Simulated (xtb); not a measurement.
**Single-point calculation of SiH$_{2}$Br$_{2}$**

SiH$_{2}$Br$_{2}$, computed with GFN2-xTB (xtb 6.7.1).

The geometry comes from this level: PBE0-D4/def2-TZVP.

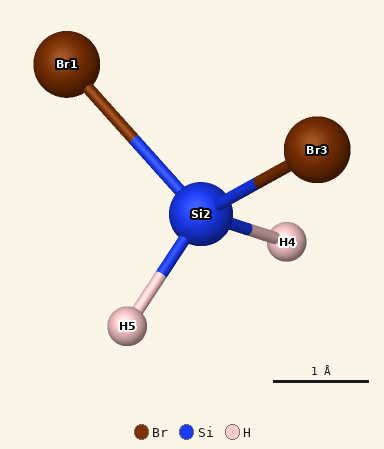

*The structure (ball-and-stick view, seen at a tilt; atoms are numbered from 1 in the order of the input).*

Bond lengths as drawn: Br–Si 2.21 Å and H–Si 1.48 Å.

**Input (mol.xyz)**
```
5

Br    -1.672690    -1.239290     0.362310
Si     0.158230    -0.046290     0.054680
Br    -0.295570     1.814160    -1.042010
H      1.103430    -0.843230    -0.751710
H      0.706590     0.314640     1.376730
```

**File .CHRG**
```
0
```

**File .UHF**
```
0
```

Hardware: 1 thread of Intel Xeon (Granite Rapids), 64 GiB of memory available, shared host.

Launch command:
```bash
xtb mol.xyz --iterations 20 --gfn 2 > mol.out 2> xtb.err
```

**Output**
```
* xtb version 6.7.1
   ID    Z sym.   atoms
    1   35 Br     1, 3
    2   14 Si     2
    3    1 H      4, 5

           -------------------------------------------------
          |                Calculation Setup                |
           -------------------------------------------------

          program call               : xtb mol.xyz --iterations 20 --gfn 2
          coordinate file            : mol.xyz
          omp threads                :                     1

           -------------------------------------------------
          |                 G F N 2 - x T B                 |
           -------------------------------------------------

      * Hamiltonian:
        H0-scaling (s, p, d)           1.850000    2.230000    2.230000
        zeta-weighting                 0.500000
      * Dispersion:
        s8                             2.700000
        a1                             0.520000
        a2                             5.000000
        s9                             5.000000
      * Repulsion:
        kExp                           1.500000    1.000000
        rExp                           1.000000
      * Coulomb:
        alpha                          2.000000
        third order                    shell-resolved
        anisotropic                    true
        a3                             3.000000
        a5                             4.000000
        cn-shift                       1.200000
        cn-exp                         4.000000
        max-rad                        5.000000

          ...................................................
          :                      SETUP                      :
          :.................................................:
          :  # basis functions                  32          :
          :  # atomic orbitals                  29          :
          :  # shells                           11          :
          :  # electrons                        20          :
          :  max. iterations                    20          :
          :  Hamiltonian                  GFN2-xTB          :
          :  restarted?                      false          :
          :  GBSA solvation                  false          :
          :  PC potential                    false          :
          :  electronic temp.          300.0000000     K    :
          :  accuracy                    1.0000000          :
          :  -> integral cutoff          0.2500000E+02      :
          :  -> integral neglect         0.1000000E-07      :
          :  -> SCF convergence          0.1000000E-05 Eh   :
          :  -> wf. convergence          0.1000000E-03 e    :
          :  Broyden damping             0.4000000          :
          :  net charge                          0          :
          :  unpaired electrons                  0          :
          ...................................................

 iter      E             dE          RMSdq      gap      omega  full diag
   1    -10.8950386 -0.108950E+02  0.101E+01    6.92       0.0  T
   2    -10.9889442 -0.939057E-01  0.461E+00    4.50       1.0  T
   3    -11.0267297 -0.377855E-01  0.372E+00    5.92       1.0  T
   4    -11.0379936 -0.112639E-01  0.159E+00    5.37       1.0  T
   5    -11.0359049  0.208867E-02  0.143E+00    5.78       1.0  T
   6    -11.0402824 -0.437745E-02  0.741E-01    5.61       1.0  T
   7    -11.0409062 -0.623869E-03  0.762E-01    5.48       1.0  T
   8    -11.0412881 -0.381838E-03  0.171E-01    5.59       1.0  T
   9    -11.0412942 -0.612379E-05  0.542E-02    5.61       1.0  T
  10    -11.0412975 -0.327311E-05  0.187E-02    5.60       2.4  T
  11    -11.0412975 -0.149617E-07  0.847E-03    5.61       5.3  T
  12    -11.0412976 -0.103498E-06  0.233E-03    5.60      19.2  T
  13    -11.0412976 -0.563620E-08  0.684E-04    5.60      65.4  T
  14    -11.0412976 -0.252221E-09  0.195E-04    5.60     229.2  T

   *** convergence criteria satisfied after 14 iterations ***

         #    Occupation            Energy/Eh            Energy/eV
      -------------------------------------------------------------
         1        2.0000           -0.8796431             -23.9363
       ...           ...                  ...                  ...
         4        2.0000           -0.4936480             -13.4328
         5        2.0000           -0.4863234             -13.2335
         6        2.0000           -0.4823808             -13.1262
         7        2.0000           -0.4478873             -12.1876
         8        2.0000           -0.4470609             -12.1651
         9        2.0000           -0.4436868             -12.0733
        10        2.0000           -0.4431350             -12.0583 (HOMO)
        11                         -0.2371775              -6.4539 (LUMO)
        12                         -0.2281088              -6.2072
        13                         -0.2070131              -5.6331
        14                         -0.1374583              -3.7404
        15                         -0.0948537              -2.5811
       ...                                ...                  ...
        29                          1.0644327              28.9647
      -------------------------------------------------------------
                  HL-Gap            0.2059575 Eh            5.6044 eV
             Fermi-level           -0.3401563 Eh           -9.2561 eV

 SCC (total)                   0 d,  0 h,  0 min,  0.003 sec
 SCC setup                      ...        0 min,  0.000 sec (  1.867%)
 Dispersion                     ...        0 min,  0.000 sec (  0.726%)
 classical contributions        ...        0 min,  0.000 sec (  0.380%)
 integral evaluation            ...        0 min,  0.001 sec ( 20.100%)
 iterations                     ...        0 min,  0.002 sec ( 49.196%)
 molecular gradient             ...        0 min,  0.001 sec ( 26.276%)
 printout                       ...        0 min,  0.000 sec (  1.257%)

         :::::::::::::::::::::::::::::::::::::::::::::::::::::
         ::                     SUMMARY                     ::
         :::::::::::::::::::::::::::::::::::::::::::::::::::::
         :: total energy             -11.008392733930 Eh    ::
         :: gradient norm              0.021895476077 Eh/a0 ::
         :: HOMO-LUMO gap              5.604388770631 eV    ::
         ::.................................................::
         :: SCC energy               -11.041296915326 Eh    ::
         :: -> isotropic ES            0.023777667920 Eh    ::
         :: -> anisotropic ES          0.000640542692 Eh    ::
         :: -> anisotropic XC         -0.014801428027 Eh    ::
         :: -> dispersion             -0.003865756465 Eh    ::
         :: repulsion energy           0.032904181396 Eh    ::
         :: add. restraining           0.000000000000 Eh    ::
         :: total charge               0.000000000000 e     ::
         :::::::::::::::::::::::::::::::::::::::::::::::::::::

           -------------------------------------------------
          |                Property Printout                |
           -------------------------------------------------

    * Orbital Energies and Occupations

         #    Occupation            Energy/Eh            Energy/eV
      -------------------------------------------------------------
         1        2.0000           -0.8796431             -23.9363
         2        2.0000           -0.8573291             -23.3291
         3        2.0000           -0.7095839             -19.3088
         4        2.0000           -0.4936480             -13.4328
         5        2.0000           -0.4863234             -13.2335
         6        2.0000           -0.4823808             -13.1262
         7        2.0000           -0.4478873             -12.1876
         8        2.0000           -0.4470609             -12.1651
         9        2.0000           -0.4436868             -12.0733
        10        2.0000           -0.4431350             -12.0583 (HOMO)
        11                         -0.2371775              -6.4539 (LUMO)
        12                         -0.2281088              -6.2072
        13                         -0.2070131              -5.6331
        14                         -0.1374583              -3.7404
        15                         -0.0948537              -2.5811
        16                         -0.0810310              -2.2050
        17                         -0.0191770              -0.5218
        18                          0.0149481               0.4068
        19                          0.0161386               0.4392
        20                          0.0171196               0.4658
        21                          0.0187503               0.5102
       ...                                ...                  ...
        29                          1.0644327              28.9647
      -------------------------------------------------------------
                  HL-Gap            0.2059575 Eh            5.6044 eV
             Fermi-level           -0.3401563 Eh           -9.2561 eV

     #   Z          covCN         q      C6AA      α(0)
     1  35 Br       0.848    -0.187   190.026    22.226
     2  14 Si       3.486     0.531   100.361    19.417
     3  35 Br       0.848    -0.187   190.026    22.226
     4   1 H        0.915    -0.078     4.854     3.446
     5   1 H        0.915    -0.078     4.854     3.446

 Mol. C6AA /au·bohr⁶  :       1751.401117
 Mol. C8AA /au·bohr⁸  :     101196.312751
 Mol. α(0) /au        :         70.760326

Wiberg/Mayer (AO) data.
largest (>0.10) Wiberg bond orders for each atom

 ---------------------------------------------------------------------------
     #   Z sym  total        # sym  WBO       # sym  WBO       # sym  WBO
 ---------------------------------------------------------------------------
     1  35 Br   1.263 --     2 Si   1.132
     2  14 Si   3.997 --     3 Br   1.132     1 Br   1.132     5 H    0.866
                             4 H    0.866
     3  35 Br   1.263 --     2 Si   1.132
     4   1 H    0.994 --     2 Si   0.866
     5   1 H    0.994 --     2 Si   0.866
 ---------------------------------------------------------------------------

Topologies differ in total number of bonds
Writing topology from bond orders to xtbtopo.mol

molecular dipole:
                 x           y           z       tot (Debye)
 q only:        0.588      -0.172       0.203
   full:        1.600      -0.468       0.553       4.464
molecular quadrupole (traceless):
                xx          xy          yy          xz          yz          zz
 q only:        0.111      -1.267      -1.523       0.264       1.894       1.412
  q+dip:       -0.230      -4.913      -5.951       0.693       7.973       6.181
   full:       -0.104      -4.537      -5.490       0.694       7.262       5.593

           -------------------------------------------------
          | TOTAL ENERGY              -11.008392733930 Eh   |
          | GRADIENT NORM               0.021895476077 Eh/α |
          | HOMO-LUMO GAP               5.604388770631 eV   |
           -------------------------------------------------

------------------------------------------------------------------------
------------------------------------------------------------------------
 total:
 *  cpu-time:     0 d,  0 h,  0 min,  0.009 sec
 * ratio c/w:     1.000 speedup
 SCF:
 *  cpu-time:     0 d,  0 h,  0 min,  0.003 sec
 * ratio c/w:     1.000 speedup
```

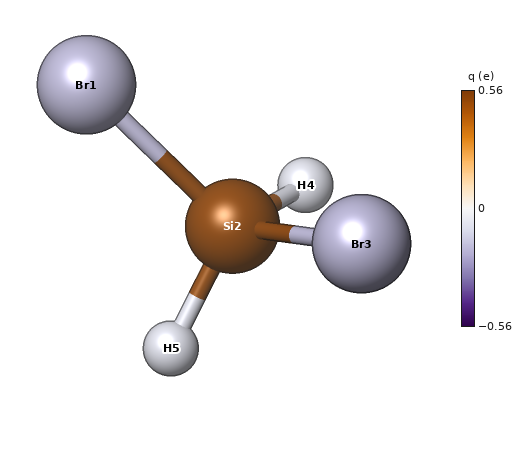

*Mulliken charges, as the colour of each atom (ball-and-stick view, seen at a tilt; atoms are numbered from 1 in the order of the input).*

By element: Br −0.19, Si +0.53 and H −0.08 e.

**Summary**

- outcome: converged
- electrons treated: 20
- total energy: −11.008393 hartree
- dispersion energy: −0.003866 hartree
- basis functions: 32
- HOMO: −12.06 eV
- LUMO: −6.45 eV
- dipole moment: 4.46 D
- peak memory: 0.069 GiB

Settings chosen away from the usual ones: method = gfn2-xtb; task = energy; x = {"max_iter": 20}.
